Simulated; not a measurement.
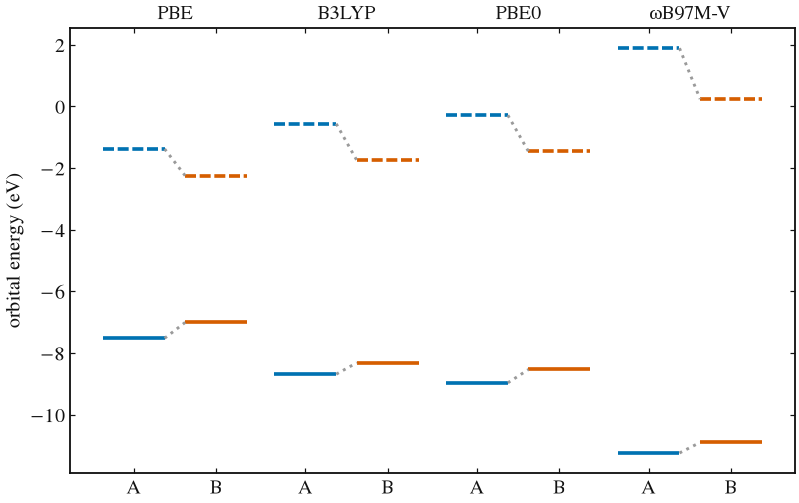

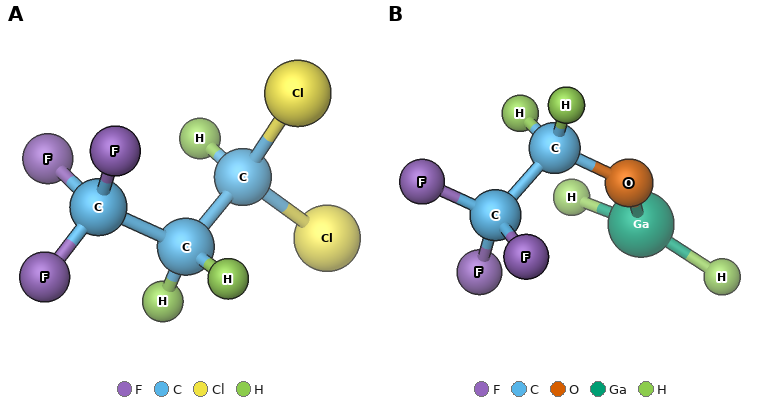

One change: A, C₃H₃Cl₂F₃ (SMILES FC(F)(F)CC(Cl)Cl), becomes B, C₂H₄F₃GaO (SMILES FC(F)(F)C[O][GaH2]). CHCl₂ (bound through C) on C is replaced by GaH₂O (bound through O). HOMO (solid) and LUMO (dashed) computed in def2-TZVPP at PBE0-D4/def2-TZVP geometries, both minima by their frequencies, gas phase. Empty levels above zero depend strongly on the basis.

What does the change do to HOMO and LUMO?

PBE: the HOMO rises by 0.52 eV, the LUMO falls by 0.87 eV, and the separation goes from 6.14 to 4.75 eV. B3LYP: the HOMO rises by 0.37 eV, the LUMO falls by 1.19 eV, and the separation goes from 8.12 to 6.56 eV. PBE0: the HOMO rises by 0.43 eV, the LUMO falls by 1.18 eV, and the separation goes from 8.68 to 7.07 eV. ωB97M-V: the HOMO rises by 0.34 eV, the LUMO falls by 1.65 eV, and the separation goes from 13.13 to 11.14 eV.

Do the functionals agree on the effect?

They agree on the direction for both levels; the HOMO shift lies between 0.34 and 0.52 eV and the LUMO shift between −1.65 and −0.87 eV, while the separations themselves differ by up to 7.0 eV between functionals.

Caveats: one conformer of each flexible molecule.
